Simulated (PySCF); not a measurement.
**C₂H₆O: NMR shielding calculation**

- system: C₂H₆O (dimethyl ether), SMILES COC
- method: GIAO PBE0/pcSseg-1 NMR shielding, non-relativistic, gas phase (PySCF 2.14.0)

The geometry comes from this level: GFN2-xTB. Figures and captions count atoms from 1; the log counts them from 0 in places.

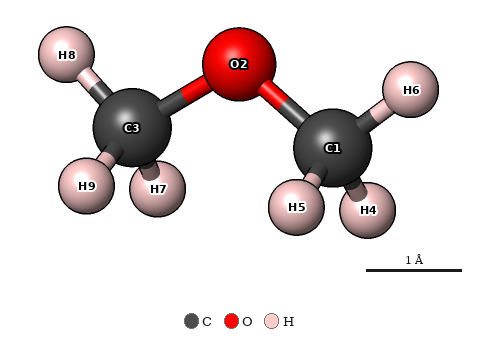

**Figure 1.** The input geometry (ball-and-stick view, seen at a tilt; atoms are numbered from 1 in the order of the input).

## Key numbers

```json
{"quantity": "outcome", "value": "converged"}
{"quantity": "total energy", "value": "−154.823498 hartree"}
{"quantity": "HOMO", "value": "−7.30 eV"}
{"quantity": "LUMO", "value": "1.61 eV"}
{"quantity": "dipole moment", "value": "1.37 D"}
{"quantity": "isotropic shielding, C", "value": "124.1 ppm"}
{"quantity": "isotropic shielding, O", "value": "333.6 ppm"}
{"quantity": "isotropic shielding, H", "value": "27.9 to 28.6 ppm"}
{"quantity": "hardware", "value": "1 CPU thread, shared host"}
{"quantity": "wall time", "value": "3.8 s"}
{"quantity": "peak memory", "value": "0.37 GiB"}
```

## The input
```
{"job": {"kind": "nmr", "xc": "PBE0", "basis": "pcSseg-1"}, "charge": 0, "multiplicity": 1}
C      1.167432     0.055620    -0.037193
O     -0.034944     0.256304    -0.732970
C     -1.168313    -0.027542     0.044780
H      1.271378    -0.987955     0.287382
H      1.229894     0.704577     0.846019
H      1.972941     0.302377    -0.725628
H     -1.175118    -1.075178     0.372758
H     -2.035281     0.160400    -0.584959
H     -1.214427     0.617392     0.931871
```

The first line tells a small driver script what to run in PySCF; the rest is the geometry in Å.

Run as:
```bash
OMP_NUM_THREADS=1 python <driver script> task.json out
```

## Log
```
coarse grid: 6984 points
cycle   1  E = -154.7470666813  dE =  1.694e-01  |g| = 5.001e-01  |ddm| = 2.319e+00
cycle   2  E = -154.6966344841  dE =  5.043e-02  |g| = 7.331e-01  |ddm| = 9.698e-01
cycle   3  E = -154.7942554653  dE = -9.762e-02  |g| = 5.022e-02  |ddm| = 6.082e-01
cycle   4  E = -154.7946551407  dE = -3.997e-04  |g| = 1.832e-02  |ddm| = 3.437e-02
cycle   5  E = -154.7947332134  dE = -7.807e-05  |g| = 4.207e-03  |ddm| = 1.501e-02
cycle   6  E = -154.7947369999  dE = -3.786e-06  |g| = 3.067e-04  |ddm| = 2.972e-03
final grid: 65856 points
cycle   7  E = -154.8234784880  dE = -1.275e-05  |g| = 1.008e-02  |ddm| = 1.438e-02
cycle   8  E = -154.8234633506  dE =  1.514e-05  |g| = 1.383e-02  |ddm| = 1.166e-02
cycle   9  E = -154.8234972849  dE = -3.393e-05  |g| = 1.159e-03  |ddm| = 7.140e-03
cycle  10  E = -154.8234975789  dE = -2.940e-07  |g| = 5.836e-05  |ddm| = 9.597e-04
cycle  11  E = -154.8234975797  dE = -7.075e-10  |g| = 1.628e-05  |ddm| = 5.872e-05
```

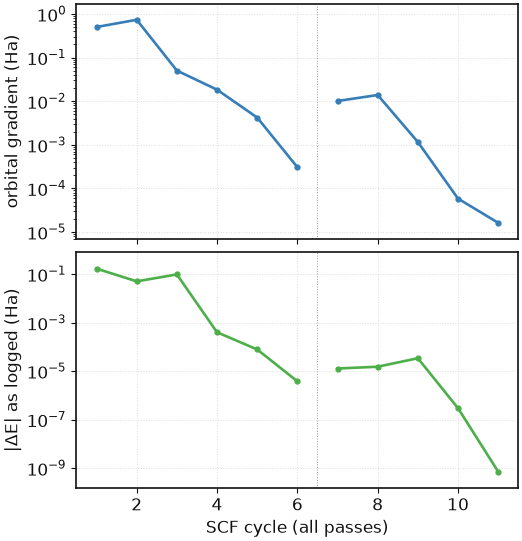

**Figure 2.** Convergence of the self-consistent field: orbital gradient and size of the energy change against the SCF cycle. The dotted line marks the change from a coarse to the final integration grid. The first 6 cycles use a coarse grid, the final grid takes over at cycle 7, and the field converges after 11 cycles in all.

```
converged SCF energy = -154.8234975797

GIAO shielding tensors (ppm)
atom      isotropic    diamagn.    paramagn.     s11        s22        s33       span
  0 C      124.127     245.546    -121.419     93.748     95.736    182.898     89.151
  1 O      333.624     393.969     -60.345    309.551    326.761    364.561     55.010
  2 C      124.133     245.549    -121.416     93.752     95.750    182.898     89.146
  3 H       28.558      29.886      -1.328     25.134     26.606     33.933      8.799
  4 H       28.559      29.868      -1.309     25.133     26.610     33.934      8.801
  5 H       27.856      29.007      -1.151     24.207     25.638     33.723      9.517
  6 H       28.557      29.885      -1.328     25.132     26.606     33.933      8.800
  7 H       27.857      29.009      -1.153     24.206     25.640     33.724      9.518
  8 H       28.560      29.870      -1.310     25.134     26.611     33.935      8.801
```

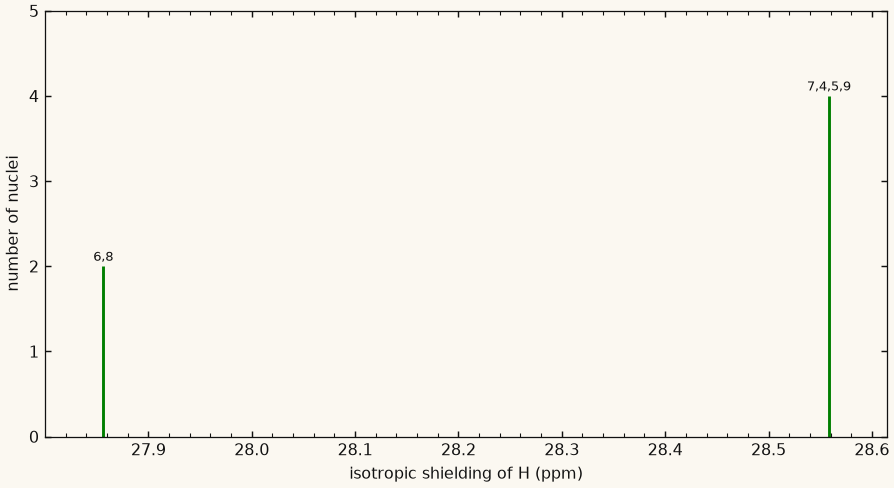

**Figure 3.** Isotropic shieldings of the hydrogen nuclei in this fixed geometry, labelled by atom number; shielding grows to the right, so chemical shift grows to the left. The least shielded is H6 (27.9 ppm), the most shielded H9 (28.6 ppm).

Hardware used: one thread of Arm Neoverse V1. The machine was shared with other jobs.
